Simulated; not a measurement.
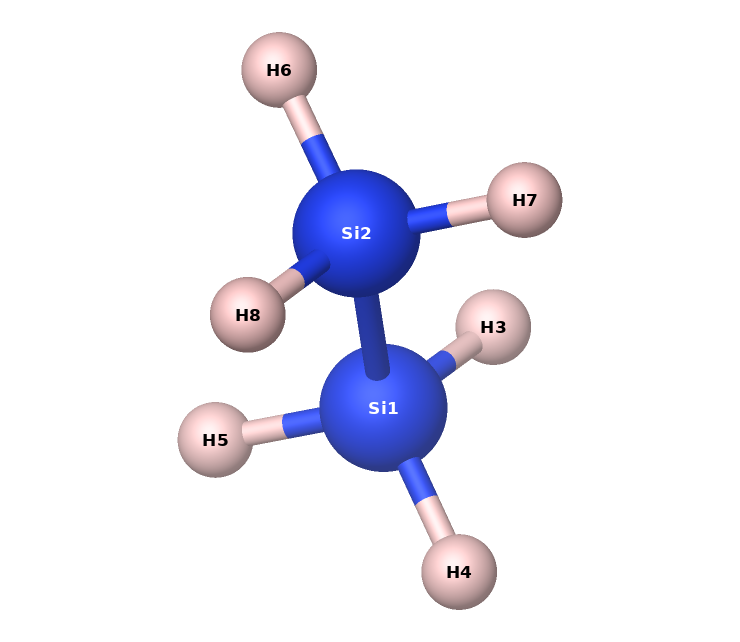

The atoms are numbered. The geometry was computed by an optimisation with PBE0-D4/def2-TZVP. No frequency run is at hand to confirm it as a minimum.

Which atoms are bonded, and how long are the bonds?

```json
{"bond": "Si1–Si2", "length (Å)": "2.338"}
{"bond": "Si1–H3", "length (Å)": "1.488"}
{"bond": "Si1–H4", "length (Å)": "1.488"}
{"bond": "Si1–H5", "length (Å)": "1.488"}
{"bond": "Si2–H6", "length (Å)": "1.488"}
{"bond": "Si2–H7", "length (Å)": "1.488"}
{"bond": "Si2–H8", "length (Å)": "1.488"}
```

The PBE0-D4/def2-TZVP relaxation behind this (8 atoms in its input) needed 2.8 s of wall time on 4 threads of Arm Neoverse V2. The host was shared, so the time is rough. The program was a development build.
